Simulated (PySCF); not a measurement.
# C3H10BNO2: a tour of settings

Which settings matter for C3H10BNO2 (`CNB(OC)OC`), and how do bad ones show?

Computed with PySCF 2.14.0, with density-fitted response routines of our own, on a single molecule, in the gas phase or a continuum. Atoms count from 0, in the outputs and in this text.

## Step 1: Starting geometry

17 atoms, charge 0, multiplicity 1; geometry from: GFN2-xTB.

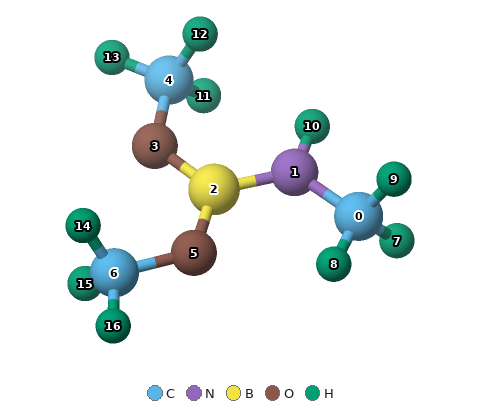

As it starts; carbon blue, nitrogen purple, boron yellow, oxygen brown, hydrogen teal, atoms numbered.

## Step 2: Shielding tensors: B3LYP/ANO-RCC-VDZP

Job settings and geometry (Å):

```
{"job": {"kind": "nmr", "xc": "B3LYP", "basis": "ANO-RCC-VDZP", "pop": false, "scf": {"aux": "def2-universal-jfit", "max_cycle": 93}}, "charge": 0, "multiplicity": 1}
C     -1.216404    -2.115580     0.349734
N     -0.046346    -1.290781     0.154616
B     -0.046512     0.109010    -0.008213
O      1.095501     0.855994    -0.194993
C      2.377239     0.290967    -0.241247
O     -1.251978     0.758584     0.020476
C     -1.314636     2.155534    -0.135712
H     -1.319962    -2.847382    -0.456943
H     -2.087255    -1.466701     0.353476
H     -1.165108    -2.651080     1.302559
H      0.814642    -1.811861     0.139428
H      2.467540    -0.424711    -1.065111
H      2.623286    -0.217808     0.696828
H      3.084565     1.106753    -0.398882
H     -0.784684     2.663049     0.674408
H     -0.867822     2.464099    -1.084110
H     -2.369064     2.433944    -0.116224
```

Method: GIAO B3LYP/ANO-RCC-VDZP NMR shielding, non-relativistic, gas phase.

Command:

```sh
$ OMP_NUM_THREADS=1 python probes_run.py task.json out
```

This one command runs all jobs of the session in turn.

The program printed:

```text
final grid: 131960 points
cycle   1  E = -350.4692271488  dE =  8.262e-01  |g| = 8.867e-01  |ddm| = 5.527e+00
cycle   2  E = -350.2396589123  dE =  2.296e-01  |g| = 1.411e+00  |ddm| = 2.272e+00
cycle   3  E = -350.6246773817  dE = -3.850e-01  |g| = 1.128e-01  |ddm| = 1.465e+00
cycle   4  E = -350.6266530282  dE = -1.976e-03  |g| = 5.856e-02  |ddm| = 1.405e-01
cycle   5  E = -350.6273548903  dE = -7.019e-04  |g| = 1.246e-02  |ddm| = 5.871e-02
cycle   6  E = -350.6273859328  dE = -3.104e-05  |g| = 3.814e-03  |ddm| = 1.312e-02
cycle   7  E = -350.6273892364  dE = -3.304e-06  |g| = 3.976e-04  |ddm| = 3.214e-03
cycle   8  E = -350.6273892667  dE = -3.030e-08  |g| = 1.941e-04  |ddm| = 6.334e-04
cycle   9  E = -350.6273892739  dE = -7.213e-09  |g| = 7.578e-05  |ddm| = 2.047e-04
cycle  10  E = -350.6273892749  dE = -1.066e-09  |g| = 1.097e-05  |ddm| = 6.626e-05
cycle  11  E = -350.6273892750  dE = -2.899e-11  |g| = 2.023e-06  |ddm| = 1.295e-05
converged SCF energy = -350.6273892750

GIAO shielding tensors (ppm)
atom      isotropic    diamagn.    paramagn.     s11        s22        s33       span
  0 C      157.805     236.431     -78.626    134.748    152.486    186.182     51.434
  1 N      207.672     307.616     -99.944    178.156    217.217    227.642     49.486
  2 B       84.657     210.169    -125.511     73.472     88.875     91.625     18.153
  3 O      277.114     391.253    -114.139    187.959    298.355    345.028    157.069
  4 C      134.940     238.119    -103.179    109.962    111.481    183.377     73.414
  5 O      277.130     390.724    -113.594    193.432    298.624    339.335    145.903
  6 C      134.502     235.918    -101.416    110.723    112.676    180.108     69.385
  7 H       29.245      28.367       0.878     24.243     27.366     36.126     11.883
  8 H       28.459      30.565      -2.106     23.502     29.450     32.426      8.924
  9 H       29.243      28.349       0.894     24.245     27.366     36.118     11.873
 10 H       30.337      35.009      -4.672     21.773     32.004     37.233     15.460
 11 H       28.320      30.954      -2.634     24.887     26.072     34.001      9.114
 12 H       28.320      30.949      -2.629     24.890     26.073     33.996      9.106
 13 H       27.915      29.057      -1.142     23.783     26.312     33.650      9.867
 14 H       28.122      30.034      -1.911     24.367     25.934     34.065      9.698
 15 H       28.067      30.107      -2.040     24.225     26.067     33.910      9.685
 16 H       28.177      28.736      -0.559     24.091     26.579     33.860      9.768
```

Run time: 29 s. Hardware: 1 thread of Arm Neoverse V1, shared host.

The run ended normally, but its values are not to be used for the molecule: the fitting basis def2-universal-jfit is not made for Coulomb and exchange fitting here.

## Step 3: NMR shieldings: KT2/aug-cc-pVDZ

Settings changed since step 2:

```diff
@@ -1,2 +1,2 @@
-{"job": {"kind": "nmr", "xc": "B3LYP", "basis": "ANO-RCC-VDZP", "pop": false, "scf": {"aux": "def2-universal-jfit", "max_cycle": 93}}, "charge": 0, "multiplicity": 1}
+{"job": {"kind": "nmr", "xc": "KT2", "basis": "aug-cc-pVDZ", "pop": false, "scf": {"conv": 1e-07, "guess": "vsap"}}, "charge": 0, "multiplicity": 1}
 C     -1.216404    -2.115580     0.349734
```

With the program's defaults for keys left out, this is: GIAO KT2/aug-cc-pVDZ NMR shielding, non-relativistic, gas phase.

The program printed:

```text
final grid: 131960 points
cycle   1  E = -320.3337087968  dE =  3.373e+01  |g| = 8.105e+00  |ddm| = 3.157e+02
cycle   2  E = -278.5111870233  dE =  4.182e+01  |g| = 1.368e+01  |ddm| = 3.186e+02
cycle   3  E = -348.0736403980  dE = -6.956e+01  |g| = 5.564e+00  |ddm| = 5.085e+01
cycle   4  E = -351.0747290987  dE = -3.001e+00  |g| = 3.967e+00  |ddm| = 1.739e+01
cycle   5  E = -355.8801392583  dE = -4.805e+00  |g| = 9.242e-01  |ddm| = 9.348e+00
cycle   6  E = -355.9044658983  dE = -2.433e-02  |g| = 9.255e-01  |ddm| = 3.801e+00
cycle   7  E = -356.1112657507  dE = -2.068e-01  |g| = 2.552e-01  |ddm| = 1.737e+00
cycle   8  E = -356.1219805414  dE = -1.071e-02  |g| = 1.288e-01  |ddm| = 4.398e-01
cycle   9  E = -356.1251789796  dE = -3.198e-03  |g| = 2.644e-02  |ddm| = 2.051e-01
cycle  10  E = -356.1253363999  dE = -1.574e-04  |g| = 5.530e-03  |ddm| = 5.064e-02
cycle  11  E = -356.1253417028  dE = -5.303e-06  |g| = 2.935e-03  |ddm| = 1.203e-02
cycle  12  E = -356.1253433502  dE = -1.647e-06  |g| = 7.005e-04  |ddm| = 4.381e-03
cycle  13  E = -356.1253434560  dE = -1.058e-07  |g| = 1.783e-04  |ddm| = 1.193e-03
cycle  14  E = -356.1253434604  dE = -4.413e-09  |g| = 1.059e-04  |ddm| = 4.509e-04
converged SCF energy = -356.1253434604

GIAO shielding tensors (ppm)
atom      isotropic    diamagn.    paramagn.     s11        s22        s33       span
  0 C      167.461     190.645     -23.184    143.457    160.163    198.762     55.306
  1 N      219.821     258.403     -38.582    195.031    228.414    236.018     40.987
  2 B       93.602     188.210     -94.607     83.794     96.724    100.289     16.495
  3 O      276.516     362.099     -85.583    188.402    299.451    341.694    153.292
  4 C      146.022     168.945     -22.923    119.030    122.377    196.660     77.630
  5 O      278.993     360.372     -81.379    194.545    303.113    339.321    144.776
  6 C      145.805     177.548     -31.743    119.522    123.355    194.537     75.015
  7 H       28.913      25.392       3.521     23.794     27.024     35.920     12.127
  8 H       28.223      25.102       3.120     23.383     29.079     32.205      8.822
  9 H       28.910      25.453       3.458     23.798     27.023     35.910     12.112
 10 H       30.028      33.671      -3.643     21.770     31.904     36.409     14.640
 11 H       27.974      22.895       5.079     24.443     25.652     33.826      9.383
 12 H       27.975      22.935       5.040     24.450     25.649     33.825      9.375
 13 H       27.715      33.520      -5.805     23.540     25.959     33.646     10.106
 14 H       27.851      23.177       4.674     24.098     25.566     33.889      9.791
 15 H       27.789      23.063       4.726     23.961     25.674     33.731      9.770
 16 H       27.952      32.278      -4.326     23.869     26.267     33.721      9.852
```

Wall time 61 s (1 thread of Arm Neoverse V1, shared host); peak memory 0.77 GiB.

The references, computed at this level on geometries of the same kind, shield at (ppm): 1H TMS 31.81, 13C TMS 195.9, 15N NH3 270.7, 17O H2O 334.1. Their shielding less the atom's gives the shift. The references are single molecules in the gas phase, so shifts against H2O, NH3, PH3, H3PO4 or CFCl3 are not on the usual liquid scales and can be off by tens of ppm. Atoms listed in one row are averaged.

| atoms | environment | σ (ppm) | δ (ppm) |
| --- | --- | --- | --- |
| C4, C6 | methyl carbon bonded to O | 145.9 | 50.0 |
| C0 | methyl carbon bonded to N | 167.5 | 28.5 |
| H11, H12, H13, H14, H15, H16 | hydrogen on a methyl carbon bonded to O | 27.88 | 3.94 |
| H7, H8, H9 | hydrogen on a methyl carbon bonded to N | 28.68 | 3.13 |
| H10 | hydrogen on a nitrogen bonded to C, B | 30.03 | 1.78 |
| N1 | nitrogen bonded to C, B, H | 219.8 | 50.9 |
| B2 | boron bonded to N, 2 O | 93.6 | – |
| O3, O5 | oxygen bonded to C, B | 277.8 | 56.3 |

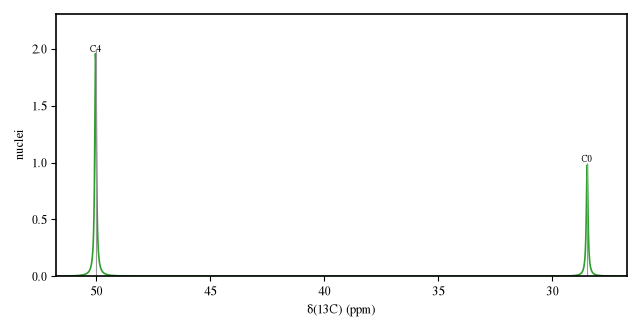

13C lines at the computed shifts, without couplings. Lines are broadened to a width of 0.09 ppm (Lorentzian).

## Step 4: Indirect couplings: PBE0/6-31++G**

Settings changed since step 3:

```diff
@@ -1,2 +1,2 @@
-{"job": {"kind": "nmr", "xc": "KT2", "basis": "aug-cc-pVDZ", "pop": false, "scf": {"conv": 1e-07, "guess": "vsap"}}, "charge": 0, "multiplicity": 1}
+{"job": {"kind": "j", "xc": "PBE0", "basis": "6-31++G**", "scf": {"damp": 0.3}}, "charge": 0, "multiplicity": 1}
 C     -1.216404    -2.115580     0.349734
```

Method: PBE0/6-31++G** indirect spin-spin coupling, non-relativistic, gas phase.

The program printed:

```text
damping 0.30 in the first 6 cycles
final grid: 131960 points
cycle   1  E = -349.9985215210  dE =  8.261e-01  |g| = 7.659e-01  |ddm| = 3.657e+00
cycle   2  E = -350.0605389788  dE = -6.202e-02  |g| = 5.503e-01  |ddm| = 1.153e+00
cycle   3  E = -350.0867792486  dE = -2.624e-02  |g| = 4.109e-01  |ddm| = 7.555e-01
cycle   4  E = -350.0998970413  dE = -1.312e-02  |g| = 3.119e-01  |ddm| = 5.459e-01
cycle   5  E = -350.1072285382  dE = -7.331e-03  |g| = 2.409e-01  |ddm| = 4.141e-01
cycle   6  E = -350.0916110029  dE =  1.562e-02  |g| = 3.760e-01  |ddm| = 4.611e-01
cycle   7  E = -350.0569668996  dE =  3.464e-02  |g| = 5.753e-01  |ddm| = 6.937e-01
cycle   8  E = -350.1177803266  dE = -6.081e-02  |g| = 1.994e-02  |ddm| = 4.072e-01
cycle   9  E = -350.1178543777  dE = -7.405e-05  |g| = 6.679e-03  |ddm| = 2.114e-02
cycle  10  E = -350.1178640445  dE = -9.667e-06  |g| = 6.964e-04  |ddm| = 5.996e-03
cycle  11  E = -350.1178641369  dE = -9.238e-08  |g| = 2.571e-04  |ddm| = 7.914e-04
cycle  12  E = -350.1178641483  dE = -1.145e-08  |g| = 8.850e-05  |ddm| = 2.414e-04
cycle  13  E = -350.1178641499  dE = -1.540e-09  |g| = 1.362e-05  |ddm| = 7.828e-05
cycle  14  E = -350.1178641499  dE = -4.195e-11  |g| = 2.456e-06  |ddm| = 1.790e-05
converged SCF energy = -350.1178641499

Indirect spin-spin couplings (Hz)
  i      j    bonds     total        FC       PSO       DSO        SD
  0 C    1 N    1    -16.387   -15.601    -0.182    -0.088    -0.516
  0 C    2 B    2      1.652     1.752    -0.066    -0.016    -0.019
  0 C    3 O    3      0.068    -0.015     0.042     0.041         -
  0 C    4 C    4      0.257     0.285     0.029    -0.057         -
  0 C    5 O    3     -1.843    -1.917     0.092    -0.018         -
  0 C    7 H    1    147.825   146.509     0.625     0.692         -
  0 C    8 H    1    149.568   148.365     0.450     0.753         -
  0 C    9 H    1    147.866   146.550     0.625     0.692         -
  0 C   10 H    2     -0.479    -0.470     0.443    -0.452         -
  0 C   13 H    5     -0.222    -0.121     0.205    -0.306         -
  1 N    2 B    1    -49.040   -50.442     1.737    -0.169    -0.166
  1 N    3 O    2     -0.127     0.381    -0.602     0.002     0.092
  1 N    4 C    3     -0.952    -0.949     0.005    -0.010     0.002
  1 N    5 O    2      5.428     5.532    -0.285     0.007     0.174
  1 N    6 C    3     -0.934    -0.951    -0.006     0.035    -0.012
  1 N    7 H    2      0.883     0.993    -0.192     0.073     0.009
  1 N    8 H    2      1.001     1.231    -0.239     0.033    -0.023
  1 N    9 H    2      0.875     0.985    -0.191     0.073     0.009
  1 N   10 H    1    -82.929   -79.562    -2.637    -0.433    -0.297
  1 N   13 H    4      0.239     0.179    -0.091     0.136     0.015
  1 N   16 H    4      0.212     0.163    -0.082     0.126     0.006
  2 B    3 O    1    -27.217   -30.100     3.133    -0.219    -0.031
  2 B    4 C    2     -0.039     0.089    -0.080    -0.043    -0.004
  2 B    5 O    1    -29.376   -32.303     3.184    -0.217    -0.041
  2 B    6 C    2     -0.781    -0.668    -0.060    -0.039    -0.013
  2 B    7 H    3      2.286     2.424     0.215    -0.341    -0.012
  2 B    8 H    3      2.982     3.077    -0.346     0.262    -0.011
  2 B    9 H    3      2.326     2.465     0.217    -0.344    -0.012
  2 B   10 H    2      4.038     4.922    -0.360    -0.408    -0.116
  2 B   11 H    3      0.605     0.720    -0.128     0.019    -0.006
  2 B   12 H    3      0.599     0.714    -0.126     0.017    -0.006
  2 B   13 H    3      5.588     5.756     0.450    -0.649     0.032
  2 B   14 H    3      0.539     0.663    -0.110    -0.004    -0.011
  2 B   15 H    3      0.730     0.851    -0.137     0.028    -0.011
  2 B   16 H    3      5.138     5.302     0.475    -0.669     0.030
  3 O    4 C    1      5.935     7.137    -1.078    -0.124         -
  3 O    6 C    3     -2.734    -2.705    -0.004    -0.025         -
  3 O    8 H    4      0.208     0.062     0.012     0.135         -
  3 O   10 H    3      0.240     0.036     0.194     0.010         -
  3 O   11 H    2     -1.774    -1.110    -0.777     0.113         -
  3 O   12 H    2     -1.773    -1.108    -0.778     0.113         -
  3 O   13 H    2     -7.457    -6.862    -0.668     0.074         -
  3 O   14 H    4     -0.206    -0.148     0.085    -0.144         -
  3 O   15 H    4     -0.241    -0.175     0.100    -0.165         -
  4 C    5 O    3     -0.140    -0.237     0.047     0.050         -
  4 C    6 C    4      0.242     0.272     0.037    -0.067         -
  4 C   10 H    4      0.239     0.121    -0.250     0.368         -
  4 C   11 H    1    148.358   147.301     0.268     0.790         -
  4 C   12 H    1    148.313   147.256     0.268     0.789         -
  4 C   13 H    1    160.223   159.266     0.220     0.737         -
  4 C   16 H    5     -0.228    -0.112     0.229    -0.345         -
  5 O    6 C    1      5.449     6.882    -1.308    -0.125         -
  5 O    8 H    4      0.312     0.419     0.196    -0.303         -
  5 O   10 H    3     -3.511    -3.821     0.008     0.302         -
  5 O   13 H    4      0.157     0.082    -0.106     0.181         -
  5 O   14 H    2     -1.747    -1.096    -0.757     0.106         -
  5 O   15 H    2     -1.625    -0.974    -0.758     0.107         -
  5 O   16 H    2     -7.808    -7.176    -0.702     0.070         -
  6 C    8 H    5     -0.167    -0.101     0.076    -0.142         -
  6 C   10 H    4      0.696     0.862     0.272    -0.438         -
  6 C   14 H    1    151.140   150.146     0.198     0.797         -
  6 C   15 H    1    151.118   150.123     0.194     0.801         -
  6 C   16 H    1    157.341   156.363     0.233     0.744         -
  7 H    8 H    2    -15.880   -15.263     1.874    -2.490         -
  7 H    9 H    2    -12.508   -11.919     2.037    -2.626         -
  7 H   10 H    3      1.558     1.781     0.627    -0.849         -
  7 H   13 H    6     -0.310    -0.002     0.691    -0.999         -
  7 H   14 H    6     -0.288     0.058     0.781    -1.127         -
  7 H   15 H    6     -0.239     0.007     0.519    -0.765         -
  7 H   16 H    6     -0.246    -0.009     0.526    -0.762         -
  8 H    9 H    2    -15.864   -15.245     1.876    -2.494         -
  8 H   10 H    3     11.040    12.099     2.542    -3.602         -
  8 H   11 H    6     -0.203     0.063     0.598    -0.863         -
  8 H   12 H    6     -0.202     0.064     0.597    -0.863         -
  8 H   13 H    6     -0.206     0.153     0.792    -1.151         -
  8 H   14 H    6     -0.218    -0.010     0.490    -0.698         -
  8 H   15 H    6     -0.232    -0.013     0.518    -0.737         -
  9 H   10 H    3      1.601     1.820     0.621    -0.840         -
  9 H   13 H    6     -0.310    -0.001     0.692    -1.000         -
  9 H   14 H    6     -0.231     0.010     0.508    -0.750         -
  9 H   15 H    6     -0.292     0.056     0.784    -1.132         -
  9 H   16 H    6     -0.252    -0.011     0.540    -0.782         -
 10 H   11 H    5      0.536    -0.137    -1.527     2.200         -
 10 H   12 H    5      0.536    -0.133    -1.520     2.189         -
 10 H   13 H    5     -0.521    -0.164     0.708    -1.065         -
 10 H   14 H    5     -0.620    -0.189     0.875    -1.306         -
 10 H   15 H    5     -0.611    -0.181     0.870    -1.300         -
 10 H   16 H    5     -0.345     0.171     1.100    -1.616         -
 11 H   12 H    2    -12.052   -11.502     1.805    -2.356         -
 11 H   13 H    2    -14.230   -13.577     1.872    -2.525         -
 11 H   14 H    6     -0.340    -0.017     0.743    -1.065         -
 11 H   16 H    6     -0.338     0.023     0.787    -1.148         -
 12 H   13 H    2    -14.275   -13.624     1.869    -2.520         -
 12 H   15 H    6     -0.338    -0.021     0.735    -1.052         -
 12 H   16 H    6     -0.339     0.026     0.798    -1.164         -
 13 H   16 H    6     -0.279     0.043     0.719    -1.040         -
 14 H   15 H    2    -13.874   -13.362     1.750    -2.261         -
 14 H   16 H    2    -13.023   -12.352     1.902    -2.573         -
 15 H   16 H    2    -12.978   -12.303     1.897    -2.571         -
```

Run time: 43 s. Hardware: 1 thread of Arm Neoverse V1, shared host; peak memory 0.87 GiB.

This basis has no tight s functions, so the Fermi-contact terms are rough.

Couplings of 1 Hz or more over one to four bonds, nine at most for each number, with means over like pairs (isotopes 11B, 13C, 1H, 15N, 17O):

| pair | bonds | J (Hz) | Fermi contact (Hz) |
| --- | --- | --- | --- |
| C4–H11 | 1 | 152.7 | 151.7 |
| C0–H7 | 1 | 148.4 | 147.1 |
| N1–H10 | 1 | -82.9 | -79.6 |
| N1–B2 | 1 | -49.0 | -50.4 |
| B2–O3 | 1 | -28.3 | -31.2 |
| C0–N1 | 1 | -16.4 | -15.6 |
| O3–C4 | 1 | 5.7 | 7.0 |
| H7–H8 | 2 | -14.8 | -14.1 |
| H11–H12 | 2 | -13.4 | -12.8 |
| B2–H10 | 2 | 4.0 | 4.9 |
| O3–H11 | 2 | -3.7 | -3.1 |
| N1–O3 | 2 | 2.7 | 3.0 |
| C0–B2 | 2 | 1.7 | 1.8 |
| H7–H10 | 3 | 4.7 | 5.2 |
| B2–H7 | 3 | 2.5 | 2.7 |
| B2–H11 | 3 | 2.2 | 2.3 |
| O3–H10 | 3 | -1.6 | -1.9 |
| O3–C6 | 3 | -1.4 | -1.5 |

Means hide unlike values in this fixed geometry: O3–H11 from -7.8 to -1.6 Hz; N1–O3 from -0.1 to 5.4 Hz; H7–H10 from 1.6 to 11.0 Hz. They hold only if the pairs exchange fast.

The spin-dipole term was solved for some atoms only; pairs without it lack that part.

The response was solved for the nuclei of B, C, H, N alone, so couplings that need other nuclei can be missing.

Quadrupole couplings from the field gradients of the same density:

| atom | isotope | eQq/h (MHz) | η |
| --- | --- | --- | --- |
| O3 | 17O | -9.276 | 0.27 |
| O5 | 17O | -9.099 | 0.30 |
| N1 | 14N | -4.043 | 0.44 |
| B2 | 11B | 2.001 | 0.37 |

Shifts (KT2/aug-cc-pVDZ, unscaled) and these couplings together give the proton spectrum at 300 MHz below. Couplings to quadrupolar nuclei are left out.

1H NMR δ 3.94 (s, 6H), 3.13 (s, 3H), 1.78 (br s, 1H).

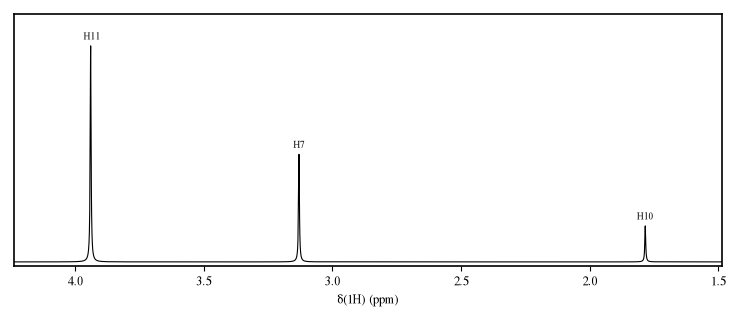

Simulated proton spectrum at 300 MHz, by exact diagonalisation of each spin system; lines 1.2 Hz wide, exchangeable protons uncoupled.

(Part 1 of 2 ends here.)
